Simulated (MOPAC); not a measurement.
**C2H3ClSSi: geometry relaxation (part 1 of 2)**

- system: C2H3ClSSi
- method: MNDO, closed shell (MOPAC 23.2.5)

The atoms were displaced at random from an optimised geometry.

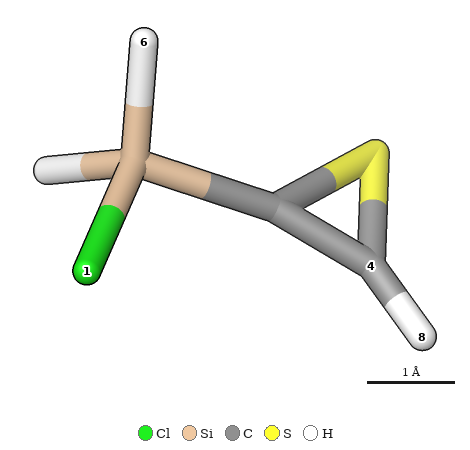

Figure 1. The input geometry (stick view, seen at a tilt; atoms are numbered from 1 in the order of the input). Bond lengths as drawn: Cl–Si 2.06 Å, C–C 1.31 Å, C–H 1.07 Å, C–S 1.79 to 1.91 Å, C–Si 1.81 Å and H–Si 1.48 Å.

Input file (job.mop)
```
MNDO GRADIENTS DISP GNORM=0.02 PRECISE CYCLES=300 AUX(PRECISION=6) THREADS=1
C2H3ClSSi optimise

Cl    -2.390515     0.882979     0.708910
Si    -0.457111     1.165098     0.070659
C      0.346799    -0.452860    -0.102628
C      0.542786    -1.745338    -0.066284
S      2.092730    -1.033077    -0.623287
H      0.284056     1.975500     1.069460
H     -0.477957     1.830648    -1.249555
H      0.108366    -2.699971     0.133848
```

Command:
```bash
mopac job.mop
```

What the program printed
```
MOPAC v23.2.5
MNDO CALCULATION RESULTS

 *  MNDO       - The MNDO Hamiltonian to be used
 *  PRECISE    - TIGHTER CRITERIA TO BE USED
 *  THREADS=1  - MULTI-THREADING NOT USED
 *  CYCLES=    - DO A MAXIMUM OF 300 STEPS
 *  GNORM      - EXIT WHEN GRADIENT NORM DROPS BELOW 0.020
 *  AUX        - OUTPUT AUXILIARY INFORMATION
 *  GRADIENTS  - ALL GRADIENTS TO BE PRINTED
 *  DISP       - PRINT DISPERSION AND HYDROGEN BOND ENERGIES
MNDO GRADIENTS DISP GNORM=0.02 PRECISE CYCLES=300 AUX(PRECISION=6) THREADS=1
 C2H3ClSSi optimise

   ATOM   CHEMICAL          X               Y               Z
  NUMBER   SYMBOL      (ANGSTROMS)     (ANGSTROMS)     (ANGSTROMS)

     1      Cl         -2.39051500  *   0.88297900  *   0.70891000  *
     2      Si         -0.45711100  *   1.16509800  *   0.07065900  *
     3       C          0.34679900  *  -0.45286000  *  -0.10262800  *
     4       C          0.54278600  *  -1.74533800  *  -0.06628400  *
     5       S          2.09273000  *  -1.03307700  *  -0.62328700  *
     6       H          0.28405600  *   1.97550000  *   1.06946000  *
     7       H         -0.47795700  *   1.83064800  *  -1.24955500  *
     8       H          0.10836600  *  -2.69997100  *   0.13384800  *

          CARTESIAN COORDINATES

    NO.       ATOM           X           Y           Z

     1        Cl         -2.3905      0.8830      0.7089
     2        Si         -0.4571      1.1651      0.0707
     3         C          0.3468     -0.4529     -0.1026
     4         C          0.5428     -1.7453     -0.0663
     5         S          2.0927     -1.0331     -0.6233
     6         H          0.2841      1.9755      1.0695
     7         H         -0.4780      1.8306     -1.2496
     8         H          0.1084     -2.7000      0.1338

           Empirical Formula: C2 H3 Cl Si S  =     8 atoms

      MOLECULAR POINT GROUP   :   Cs

      RHF CALCULATION, NO. OF DOUBLY OCCUPIED LEVELS = 14

          Geometry optimization using EF

          DIAGONAL MATRIX USED AS START HESSIAN
```

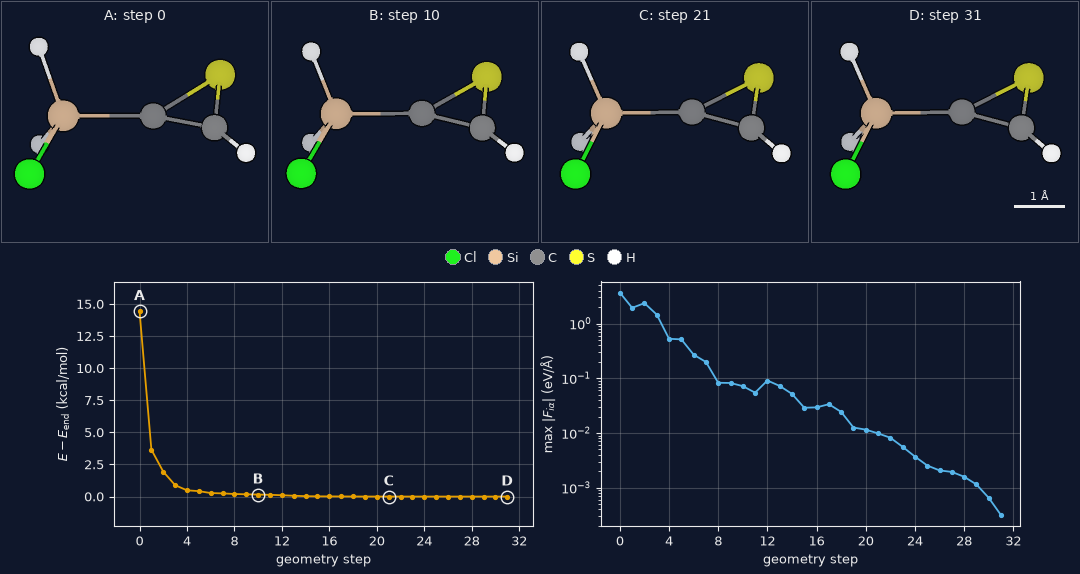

Figure 2. Frames of the relaxation (ball-and-stick view, seen at a tilt) above the curves, on which the letters mark them (steps are counted from 0).

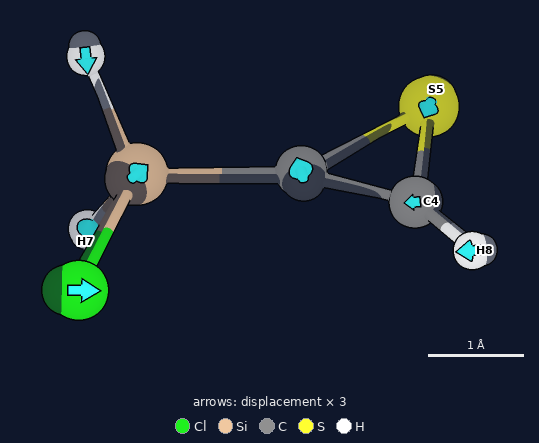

Figure 3. Start (faint) and end (solid) with the displacements as teal arrows, magnified 3 times (ball-and-stick view, seen at a tilt). The two geometries are laid on each other by the best rigid fit. The largest moves after the best rigid fit, 0.12 Å, are those of Cl1 and C3. By element the largest moves are Cl 0.12 Å, C 0.12 Å, Si 0.11 Å, H 0.10 Å, S 0.09 Å. Among the contacts that change: C3–S5 1.912 → 1.772 Å, Si2–H6 1.484 → 1.371 Å, Si2–C3 1.815 → 1.729 Å, C4–S5 1.794 → 1.721 Å. Among the angles that change: Si2–C3–C4 160.9° → 154.2°, Si2–C3–S5 134.5° → 140.1°, C3–C4–S5 74.2° → 69.9°. After 31 geometry steps the energy has fallen by 14.4 kcal/mol. The largest force component goes from 3.7 to 0.00032 eV/Å. (Atoms are counted from 1 in the order of the input.)

```
 CYCLE:     1 TIME:   0.000 TIME LEFT:  2.00D  GRAD.:   143.387 HEAT:  29.55585
 CYCLE:     2 TIME:   0.000 TIME LEFT:  2.00D  GRAD.:    94.017 HEAT:  18.76393
 CYCLE:     3 TIME:   0.008 TIME LEFT:  2.00D  GRAD.:    79.685 HEAT:  17.05162
 CYCLE:     4 TIME:   0.000 TIME LEFT:  2.00D  GRAD.:    42.467 HEAT:  15.99739
 CYCLE:     5 TIME:   0.000 TIME LEFT:  2.00D  GRAD.:    22.572 HEAT:  15.59504
 CYCLE:     6 TIME:   0.008 TIME LEFT:  2.00D  GRAD.:    21.754 HEAT:  15.53149
 CYCLE:     7 TIME:   0.000 TIME LEFT:  2.00D  GRAD.:    10.224 HEAT:  15.38295
 CYCLE:     8 TIME:   0.000 TIME LEFT:  2.00D  GRAD.:    10.027 HEAT:  15.35744
 CYCLE:     9 TIME:   0.000 TIME LEFT:  2.00D  GRAD.:     4.030 HEAT:  15.30895
 CYCLE:    10 TIME:   0.000 TIME LEFT:  2.00D  GRAD.:     3.746 HEAT:  15.28502
 CYCLE:    11 TIME:   0.000 TIME LEFT:  2.00D  GRAD.:     3.780 HEAT:  15.26414
 CYCLE:    12 TIME:   0.008 TIME LEFT:  2.00D  GRAD.:     3.390 HEAT:  15.24456
 CYCLE:    13 TIME:   0.000 TIME LEFT:  2.00D  GRAD.:     3.658 HEAT:  15.21226
 CYCLE:    14 TIME:   0.000 TIME LEFT:  2.00D  GRAD.:     3.966 HEAT:  15.17187
 CYCLE:    15 TIME:   0.000 TIME LEFT:  2.00D  GRAD.:     3.001 HEAT:  15.13945
 CYCLE:    16 TIME:   0.000 TIME LEFT:  2.00D  GRAD.:     1.525 HEAT:  15.12617
 CYCLE:    17 TIME:   0.000 TIME LEFT:  2.00D  GRAD.:     1.285 HEAT:  15.12194
 CYCLE:    18 TIME:   0.008 TIME LEFT:  2.00D  GRAD.:     1.362 HEAT:  15.11806
 CYCLE:    19 TIME:   0.000 TIME LEFT:  2.00D  GRAD.:     1.183 HEAT:  15.11419
 CYCLE:    20 TIME:   0.000 TIME LEFT:  2.00D  GRAD.:     0.671 HEAT:  15.11135
 CYCLE:    21 TIME:   0.000 TIME LEFT:  2.00D  GRAD.:     0.474 HEAT:  15.11077
 CYCLE:    22 TIME:   0.000 TIME LEFT:  2.00D  GRAD.:     0.368 HEAT:  15.11037
 CYCLE:    23 TIME:   0.008 TIME LEFT:  2.00D  GRAD.:     0.337 HEAT:  15.11014
 CYCLE:    24 TIME:   0.000 TIME LEFT:  2.00D  GRAD.:     0.292 HEAT:  15.10972
 CYCLE:    25 TIME:   0.000 TIME LEFT:  2.00D  GRAD.:     0.188 HEAT:  15.10961
 CYCLE:    26 TIME:   0.000 TIME LEFT:  2.00D  GRAD.:     0.131 HEAT:  15.10954
 CYCLE:    27 TIME:   0.000 TIME LEFT:  2.00D  GRAD.:     0.077 HEAT:  15.10952
 CYCLE:    28 TIME:   0.000 TIME LEFT:  2.00D  GRAD.:     0.063 HEAT:  15.10951
 CYCLE:    29 TIME:   0.000 TIME LEFT:  2.00D  GRAD.:     0.059 HEAT:  15.10950
 CYCLE:    30 TIME:   0.008 TIME LEFT:  2.00D  GRAD.:     0.053 HEAT:  15.10949
 CYCLE:    31 TIME:   0.000 TIME LEFT:  2.00D  GRAD.:     0.032 HEAT:  15.10948
 CYCLE:    32 TIME:   0.000 TIME LEFT:  2.00D  GRAD.:     0.016 HEAT:  15.10948

     GRADIENT =  0.01554 IS LESS THAN CUTOFF =  0.02000

 -------------------------------------------------------------------------------
 MNDO GRADIENTS DISP GNORM=0.02 PRECISE CYCLES=300 AUX(PRECISION=6) THREADS=1
 C2H3ClSSi optimise

     GEOMETRY OPTIMISED USING EIGENVECTOR FOLLOWING (EF).
     SCF FIELD WAS ACHIEVED

                              MNDO CALCULATION

          FINAL HEAT OF FORMATION =         15.10948 KCAL/MOL =      63.21808 KJ/MOL

          TOTAL ENERGY            =     -22333.45107 KCAL/MOL = ELECTRONIC ENERGY + CORE-CORE REPULSION
          ENERGY OF ATOMS         =      22348.56055 KCAL/MOL
                              SUM =         15.10948 KCAL/MOL
          DISPERSION ENERGY       =          0.00000 KCAL/MOL
                              SUM =         15.10948 KCAL/MOL = FINAL HEAT OF FORMATION

          TOTAL ENERGY            =       -968.47010 EV
          ELECTRONIC ENERGY       =      -2627.27834 EV
          CORE-CORE REPULSION     =       1658.80824 EV
          COSMO AREA              =        144.19 SQUARE ANGSTROMS
          COSMO VOLUME            =        138.72 CUBIC ANGSTROMS

          GRADIENT NORM           =          0.01554          =       0.00550 PER ATOM
          IONIZATION POTENTIAL    =          9.229575 EV
          HOMO LUMO ENERGIES (EV) =         -9.230 -0.475
          NO. OF FILLED LEVELS    =         14
          MOLECULAR WEIGHT        =        122.6442         POINT GROUP:  Cs

          MOLECULAR DIMENSIONS (Angstroms)

            Atom       Atom       Distance
            S     5   Cl     1     4.88681
            H     8    H     7     4.31110
            H     6    H     7     2.18769

          SCF CALCULATIONS        =         35

          WALL-CLOCK TIME         =      0.055 SECONDS
          COMPUTATION TIME        =      0.055 SECONDS

       FINAL  POINT  AND  DERIVATIVES

   PARAMETER     ATOM    TYPE            VALUE        GRADIENT
      1          1 Cl    CARTESIAN X    -2.353358     -0.006268  KCAL/ANGSTROM
      2          1 Cl    CARTESIAN Y     0.789530     -0.001084  KCAL/ANGSTROM
      3          1 Cl    CARTESIAN Z     0.698444     -0.001827  KCAL/ANGSTROM
      4          2 Si    CARTESIAN X    -0.371963     -0.001799  KCAL/ANGSTROM
      5          2 Si    CARTESIAN Y     1.163456     -0.000166  KCAL/ANGSTROM
      6          2 Si    CARTESIAN Z     0.045084      0.001379  KCAL/ANGSTROM
      7          3  C    CARTESIAN X     0.422378      0.002641  KCAL/ANGSTROM
      8          3  C    CARTESIAN Y    -0.363698     -0.001359  KCAL/ANGSTROM
      9          3  C    CARTESIAN Z    -0.118273     -0.000017  KCAL/ANGSTROM
     10          4  C    CARTESIAN X     0.491875     -0.005735  KCAL/ANGSTROM
     11          4  C    CARTESIAN Y    -1.680941      0.001616  KCAL/ANGSTROM
     12          4  C    CARTESIAN Z    -0.051266     -0.003125  KCAL/ANGSTROM
     13          5  S    CARTESIAN X     1.989222     -0.003639  KCAL/ANGSTROM
     14          5  S    CARTESIAN Y    -1.036285     -0.001607  KCAL/ANGSTROM
     15          5  S    CARTESIAN Z    -0.601275     -0.001399  KCAL/ANGSTROM
     16          6  H    CARTESIAN X     0.201198      0.004236  KCAL/ANGSTROM
     17          6  H    CARTESIAN Y     1.949445      0.002954  KCAL/ANGSTROM
     18          6  H    CARTESIAN Z     1.011491      0.002056  KCAL/ANGSTROM
     19          7  H    CARTESIAN X    -0.487812      0.003272  KCAL/ANGSTROM
     20          7  H    CARTESIAN Y     1.822846     -0.003402  KCAL/ANGSTROM
     21          7  H    CARTESIAN Z    -1.151527      0.000808  KCAL/ANGSTROM
     22          8  H    CARTESIAN X     0.029854      0.007291  KCAL/ANGSTROM
     23          8  H    CARTESIAN Y    -2.615217      0.003047  KCAL/ANGSTROM
     24          8  H    CARTESIAN Z     0.168881      0.002125  KCAL/ANGSTROM

   ATOM   CHEMICAL          X               Y               Z
  NUMBER   SYMBOL      (ANGSTROMS)     (ANGSTROMS)     (ANGSTROMS)

     1      Cl         -2.35335811  *   0.78953018  *   0.69844444  *
     2      Si         -0.37196280  *   1.16345571  *   0.04508376  *
     3       C          0.42237781  *  -0.36369807  *  -0.11827317  *
     4       C          0.49187493  *  -1.68094118  *  -0.05126584  *
     5       S          1.98922160  *  -1.03628507  *  -0.60127452  *
     6       H          0.20119799  *   1.94944539  *   1.01149066  *
     7       H         -0.48781235  *   1.82284580  *  -1.15152697  *
     8       H          0.02985382  *  -2.61521679  *   0.16888068  *

                             CARTESIAN COORDINATES

   1   Cl       -2.353358111     0.789530176     0.698444436
   2   Si       -0.371962797     1.163455714     0.045083757
   3    C        0.422377811    -0.363698066    -0.118273171
   4    C        0.491874935    -1.680941184    -0.051265839
   5    S        1.989221598    -1.036285068    -0.601274522
   6    H        0.201197992     1.949445395     1.011490655
   7    H       -0.487812353     1.822845802    -1.151526974
   8    H        0.029853819    -2.615216791     0.168880681

           Empirical Formula: C2 H3 Cl Si S  =     8 atoms

      MOLECULAR POINT GROUP   :   Cs

                  EIGENVALUES
 -38.60094 -25.10796 -23.06240 -20.80064 -18.45751 -15.23360 -13.74478 -13.71353
 -12.86204 -12.86009 -12.48344 -11.98908 -11.87942  -9.22957  -0.47525   0.06217
   0.82854   1.30966   1.97757   1.98807   2.50550   3.76767   4.61910

              NET ATOMIC CHARGES AND DIPOLE CONTRIBUTIONS

  ATOM NO.   TYPE          CHARGE      No. of ELECS.   s-Pop       p-Pop
    1         Cl          -0.533400        7.5334     1.98710     5.54630
    2         Si           1.646907        2.3531     0.98016     1.37294
    3          C          -0.617944        4.6179     1.33995     3.27800
    4          C          -0.043075        4.0431     1.25560     2.78747
    5          S           0.075349        5.9247     1.89468     4.02997
    6          H          -0.337247        1.3372     1.33725
    7          H          -0.337135        1.3371     1.33714
    8          H           0.146545        0.8535     0.85346
 DIPOLE           X         Y         Z       TOTAL
 POINT-CHG.     2.937     0.282    -0.944     3.097
 HYBRID        -1.072    -0.876     0.420     1.446
 SUM            1.865    -0.593    -0.524     2.026

          ATOMIC ORBITAL ELECTRON POPULATIONS

     Atom    s        px        py        pz
    1 Cl   1.98710   1.61823   1.97848   1.94959
    2 Si   0.98016   0.39312   0.48145   0.49836
    3  C   1.33995   1.05191   1.10560   1.12049
    4  C   1.25560   0.96274   0.94243   0.88231
    5  S   1.89468   0.98366   1.17164   1.87467
    6  H   1.33725
    7  H   1.33714
    8  H   0.85346

 *                    *
 * JOB ENDED NORMALLY *
 *                    *

 TOTAL JOB TIME:             0.05 SECONDS

 == MOPAC DONE ==
```

Trajectory as extended XYZ (Å, eV, eV/Å), 26 of the 32 frames kept, from step=0 to step=31
```
8
Properties=species:S:1:pos:R:3:forces:R:3 step=0 energy=1.28166
Cl   -2.3905    0.8830    0.7089   -0.8268  -0.0885   0.2887
Si   -0.4571    1.1651    0.0707    3.0137   0.0019  -1.0011
C     0.3468   -0.4529   -0.1026    1.2050   1.2088  -0.3308
C     0.5428   -1.7453   -0.0663    1.1870   0.8731  -0.5398
S     2.0927   -1.0331   -0.6233   -3.6780  -0.1665   1.2024
H     0.2841    1.9755    1.0695   -1.0938  -1.0173  -1.2439
H    -0.4780    1.8306   -1.2496   -0.0994  -0.7719   1.6854
H     0.1084   -2.7000    0.1338    0.2923  -0.0396  -0.0608
8
Properties=species:S:1:pos:R:3:forces:R:3 step=1 energy=0.81368
Cl   -2.4055    0.8619    0.7390    0.5728   0.0784  -0.2337
Si   -0.3986    1.1583    0.0183    0.3840  -0.7925   1.4288
C     0.3721   -0.4143   -0.1269    0.3384   0.7616  -0.2387
C     0.5695   -1.7178   -0.1097   -1.8679  -1.9378   0.9299
S     2.0249   -1.0335   -0.5686    0.4610   0.6290  -0.2131
H     0.2626    1.9396    0.9970   -0.4624  -0.4422  -0.5581
H    -0.4804    1.8044   -1.1460   -0.1354   0.3184  -0.6517
H     0.1155   -2.7023    0.1259    0.7095   1.3850  -0.4636
8
Properties=species:S:1:pos:R:3:forces:R:3 step=2 energy=0.73943
Cl   -2.4026    0.8624    0.7333    0.5244   0.0442  -0.1818
Si   -0.3919    1.1485    0.0301   -0.0181  -0.2767   0.5858
C     0.3773   -0.4001   -0.1341    0.9251  -1.9637  -0.0840
C     0.5538   -1.7402   -0.0941   -0.4495   2.3636   0.0413
S     2.0221   -1.0222   -0.5734   -0.5246   0.2695   0.0976
H     0.2555    1.9323    0.9811   -0.2584  -0.2384  -0.2234
H    -0.4830    1.8060   -1.1542   -0.0983   0.0954  -0.2333
H     0.1237   -2.6834    0.1196   -0.1005  -0.2939  -0.0023
8
Properties=species:S:1:pos:R:3:forces:R:3 step=4 energy=0.67627
Cl   -2.3867    0.8638    0.7199    0.1598  -0.0661  -0.0280
Si   -0.3903    1.1205    0.0424   -0.0202   0.5267  -0.0661
C     0.3920   -0.4024   -0.1288    0.2592  -0.2220  -0.0005
C     0.5312   -1.7134   -0.0783   -0.1940  -0.4739   0.0806
S     2.0112   -1.0085   -0.5820   -0.1081   0.1141   0.0054
H     0.2458    1.9187    0.9703   -0.1236  -0.1392  -0.0028
H    -0.4875    1.8032   -1.1518   -0.0475  -0.1433   0.0732
H     0.1245   -2.6891    0.1188    0.0745   0.4038  -0.0619
```
